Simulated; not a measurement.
**Single-point calculation, with input and output: GeF**

System: GeF, multiplicity 2, SMILES [F][Ge].
Method: UKS B2PLYP/def2-TZVPP.

The geometry comes from this level: PBE0-D4/def2-TZVPP.

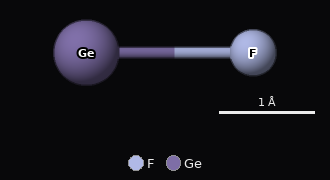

**Figure 1.** The structure as given in the input (ball-and-stick view, seen on its broad side). Sticks mark near contacts.

The input:
```yaml
crystal:
  periodic: [false, false, false]
  atoms:
    - { symbol: F, position_ang: [0.0, 0.0, 0.03613652] }
    - { symbol: Ge, position_ang: [0.0, 0.0, 1.79183348] }
magnetization:
  spin_polarized: true
  initial_magnetization: 1
basis:
  gaussian: { orbitals: def2-TZVPP }
hamiltonian:
  xc: { name: B2PLYP }
```

Machine: 2 threads of Intel Xeon @ 2.50GHz (Skylake/Cascade Lake), 189 GiB of memory available, shared host.

Launch command:
```bash
dft run input.yaml --threads 2 --pin off --max-ram 5120MiB --backend cpu --events-out ev --progress --plain --runs-dir out
```

Output:
```
Engine: dft, x86_64-unknown-linux-gnu
Functional definition: B2PLYP
  parameter a = 0.53
  parameter c = 0.27
  exchange = (1 - a)*b88_x + a*exact_x
  correlation = (1 - c)*lyp_c + c*(mp2_os + mp2_ss)
530 factors; integrals over basis functions are off by at most 1.2e-3 eV
mean field evaluation 1: about -59218.5910 eV, gradient 2.5e1 eV
mean field evaluation 2: about -59218.6207 eV, gradient 2.5e1 eV
mean field evaluation 4: about -59220.5694 eV, gradient 9.6e-1 eV
mean field evaluation 8: about -59220.5847 eV, gradient 6.6e-2 eV
mean field evaluation 16: about -59220.5848 eV, gradient 1.2e-4 eV
mean field -59220.58479978 eV, -2176.3163502377 hartree, gradient 1.5e-6 eV, S^2 0.756334; 0 other end points of the search recorded, 0 dependent functions left out
10 core orbitals not correlated: weight in the atoms' cores, before any rotation towards them, 1.000 or more for the frozen orbitals, at most 0.000 for the correlated occupied ones
reference -59220.58489950 eV, -2176.3163539026 hartree; 11, 10 occupied and 58, 59 virtual orbitals, 530 factors
second order -14.96736078 eV of doubles, -0.00000000 eV of singles
Total energy: -59224.62608692 eV, -2176.4648648008 hartree
```

Key numbers:

```tsv
quantity	value
outcome	converged
total energy	−59224.6261 eV
mean-field energy	−59220.5849 eV
⟨S²⟩	0.756
SCF solution under orbital rotations	stable
wall time	4.2 s (CPU time 5.3 s)
peak memory	0.15 GiB
```
